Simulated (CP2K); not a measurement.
# C2H4FSi (SMILES C=[C][SiH2]F): AM1

Aim: the vertical electron affinity of C2H4FSi at AM1, from 2 runs. 

Program for the calculation: CP2K 2026.2.

4 further runs of the same task are left out: 4 set aside as unsound or not needed.

## 1. The structure to begin with

C2H4FSi: 8 atoms, total charge 0, spin state doublet. As SMILES, `C=[C][SiH2]F`. The coordinates come from a GFN2-xTB relaxation.

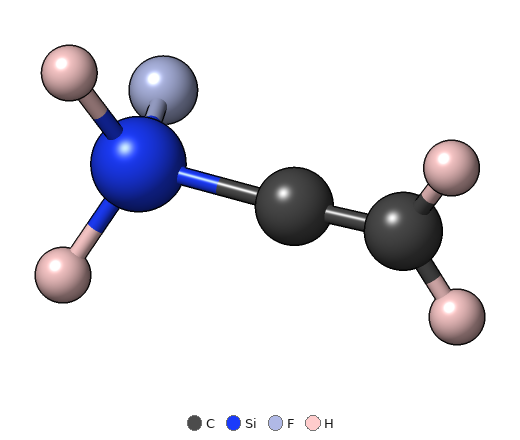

The structure, seen from a chosen angle (carbon dark grey, silicon blue, fluorine light blue, hydrogen pink).

## 2. The energy at AM1

The input, run.inp:

```
&GLOBAL
  PROJECT_NAME run
  RUN_TYPE ENERGY
  PRINT_LEVEL MEDIUM
&END

&FORCE_EVAL
  METHOD QUICKSTEP
  &DFT
    CHARGE 0
    MULTIPLICITY 2
    UKS T
    &QS
      METHOD AM1
      EPS_DEFAULT 1.0E-10
      &SE
        &COULOMB
          CUTOFF [angstrom] 50
          RC_RANGE [angstrom] 0
        &END
        &EXCHANGE
          CUTOFF [angstrom] 50
          RC_RANGE [angstrom] 0
        &END
      &END
    &END
    &POISSON
      PERIODIC NONE
      POISSON_SOLVER ANALYTIC
    &END
    &SCF
      SCF_GUESS ATOMIC
      EPS_SCF 1.0E-06
      MAX_SCF 100
      ADDED_MOS 2
      &DIAGONALIZATION
        ALGORITHM STANDARD
      &END
      &MIXING
        METHOD DIRECT_P_MIXING
        ALPHA 0.4
      &END
    &END
    # extra output
    &PRINT
      &MOMENTS
        PERIODIC F
        REFERENCE COM
        MAX_MOMENT 1
      &END
      &MO ON
        ENERGIES T
        OCCUPATION_NUMBERS T
        NDIGITS 6
        &EACH
          QS_SCF 0
        &END
        ADD_LAST NUMERIC
      &END
      &HIRSHFELD OFF
      &END
    &END
  &END
  &SUBSYS
    # box in angstrom
    &CELL
      ABC [angstrom] 16.5 14.7 14.9
      PERIODIC NONE
    &END
    &COORD
      UNIT bohr
      C     -3.0970155     0.8923476    -0.8816895
      C     -0.8142074     0.2510312    -0.3313824
      Si     2.4068119    -0.5137220     0.6112508
      F      2.3393298    -3.3807011     1.6382792
      H     -4.3731664     1.7914037     0.4560287
      H     -3.9486394     0.5578094    -2.7210733
      H      3.3316627     0.9632501     2.7494948
      H      4.1552432    -0.5614187    -1.5209083
    &END
    &TOPOLOGY
      &CENTER_COORDINATES
      &END
    &END
  &END
&END
```

The run is started by

```
$ OMP_NUM_THREADS=1 cp2k.psmp -i run.inp > run.out 2>&1
```

The log of the run:

```text
CP2K| version string:                                       CP2K version 2026.2
[...]
 GLOBAL| Method name                                                        CP2K
[...]
 GLOBAL| Run type                                                         ENERGY
[...]
                             - Atoms:                                          8
[...]
                             - Spherical basis functions:                     20
[...]
 Number of electrons:                                                         12
[...]
     1 P_Mix/Diag. 0.40E+00    0.0     0.40629211       -27.3028344832 -2.73E+01
[...]
    21 DIIS/Diag.  0.18E-06    0.0     0.00000067       -32.3315291610 -1.49E-13
  *** SCF run converged in    21 steps ***
  Core-core repulsion energy [eV]:                           1194.80650863822530
  Core Hamiltonian energy [eV]:                             -1425.79888302302061
  Two-electron integral energy [eV]:                        -1297.58655257073315
  Electronic energy [eV]:                                   -2074.59215930838718
  Total energy [eV]:                                         -879.78565067016200
  Atomic reference energy [eV]:                               877.88741164325677
  Heat of formation [kcal/mol]:                               -43.77443534456544
[...]
 SE_DIPOLE| Moment [Debye]          0.38189864      -1.83070439       0.61499625
 SE_DIPOLE| Derivative [a.u.]       0.00000000       0.00000000       0.00000000
 ENERGY| Total FORCE_EVAL ( QS ) energy [hartree]            -32.331529161027468
[...]
```

Run time: 0.24 s. Hardware: 1 thread of Arm Neoverse V2, shared host.

## 3. The singlet anion at the same level

The input, calc.inp:

```
&GLOBAL
  PROJECT_NAME calc
  RUN_TYPE ENERGY
  PRINT_LEVEL MEDIUM
&END GLOBAL

&FORCE_EVAL
  METHOD QS
  &DFT
    CHARGE -1
    &QS
      METHOD AM1
      EPS_DEFAULT 1.0E-10
      &SE
        &COULOMB
          CUTOFF [angstrom] 50
          RC_RANGE [angstrom] 0
        &END COULOMB
        &EXCHANGE
          CUTOFF [angstrom] 50
          RC_RANGE [angstrom] 0
        &END EXCHANGE
      &END SE
    &END QS
    &POISSON
      PERIODIC NONE
      POISSON_SOLVER ANALYTIC
    &END POISSON
    &SCF
      SCF_GUESS ATOMIC
      EPS_SCF 1.0E-06
      MAX_SCF 80
      &DIAGONALIZATION
        ALGORITHM STANDARD
      &END DIAGONALIZATION
      &MIXING
        METHOD DIRECT_P_MIXING
        ALPHA 0.4
      &END MIXING
    &END SCF
    &PRINT
      &MOMENTS
        PERIODIC F
        REFERENCE COM
        MAX_MOMENT 1
      &END MOMENTS
      &MO ON
        ENERGIES T
        OCCUPATION_NUMBERS T
        NDIGITS 6
        &EACH
          QS_SCF 0
        &END EACH
        ADD_LAST NUMERIC
      &END MO
      &HIRSHFELD OFF
      &END HIRSHFELD
    &END PRINT
  &END DFT
  &SUBSYS
    &CELL
      ABC 16.5 14.7 14.9
      PERIODIC NONE
    &END CELL
    &COORD
      UNIT bohr
      C     -3.0970155     0.8923476    -0.8816895
      C     -0.8142074     0.2510312    -0.3313824
      Si     2.4068119    -0.5137220     0.6112508
      F      2.3393298    -3.3807011     1.6382792
      H     -4.3731664     1.7914037     0.4560287
      H     -3.9486394     0.5578094    -2.7210733
      H      3.3316627     0.9632501     2.7494948
      H      4.1552432    -0.5614187    -1.5209083
    &END COORD
    &TOPOLOGY
      &CENTER_COORDINATES
      &END CENTER_COORDINATES
    &END TOPOLOGY
  &END SUBSYS
&END FORCE_EVAL
```

The run is started by

```
$ OMP_NUM_THREADS=1 cp2k.psmp -i calc.inp -o calc.out
```

The log of the run:

```text
CP2K| version string:                                       CP2K version 2026.2
[...]
 GLOBAL| Method name                                                        CP2K
[...]
 GLOBAL| Run type                                                         ENERGY
[...]
                             - Atoms:                                          8
[...]
                             - Spherical basis functions:                     20
[...]
 Number of electrons:                                                         24
[...]
     1 P_Mix/Diag. 0.40E+00    0.0     0.79442081       -27.5628427146 -2.76E+01
[...]
    21 DIIS/Diag.  0.12E-06    0.0     0.00000098       -32.3412372505 -3.77E-13
  *** SCF run converged in    21 steps ***
  Core-core repulsion energy [eV]:                           1194.80650863822530
  Core Hamiltonian energy [eV]:                             -1451.11737074376197
  Two-electron integral energy [eV]:                        -1247.47791822793420
  Electronic energy [eV]:                                   -2074.85632985772918
  Total energy [eV]:                                         -880.04982121950388
  Atomic reference energy [eV]:                               877.88741164325677
  Heat of formation [kcal/mol]:                               -49.86635341610486
[...]
 SE_DIPOLE| Moment [Debye]         -3.48913324       1.17577829      -1.18310512
 SE_DIPOLE| Derivative [a.u.]       0.00000000       0.00000000       0.00000000
 ENERGY| Total FORCE_EVAL ( QS ) energy [hartree]            -32.341237250507021
[...]
```

It took 0.22 s on 1 thread of Arm Neoverse V2, shared host.

## 4. Summary of results

At AM1:

| quantity | value |
| --- | --- |
| doublet C2H4FSi: total energy | -32.33153 Eh |
| doublet C2H4FSi: dipole moment | 1.97 D |
| doublet C2H4FSi: HOMO energy (highest over α and β) | -9.41 eV |
| doublet C2H4FSi: LUMO energy (lowest over α and β) | 0.27 eV |
| doublet C2H4FSi: heat of formation | -43.8 kcal/mol |
| singlet anion: total energy | -32.34124 Eh |
| singlet anion: HOMO energy | -1.00 eV |
| singlet anion: heat of formation | -49.9 kcal/mol |
| vertical electron affinity (to the singlet anion) | 0.264 eV |

At fixed nuclei the extra electron is bound by 0.26 eV (25.5 kJ/mol). A minimal valence basis can't be trusted even for the sign of an electron affinity.
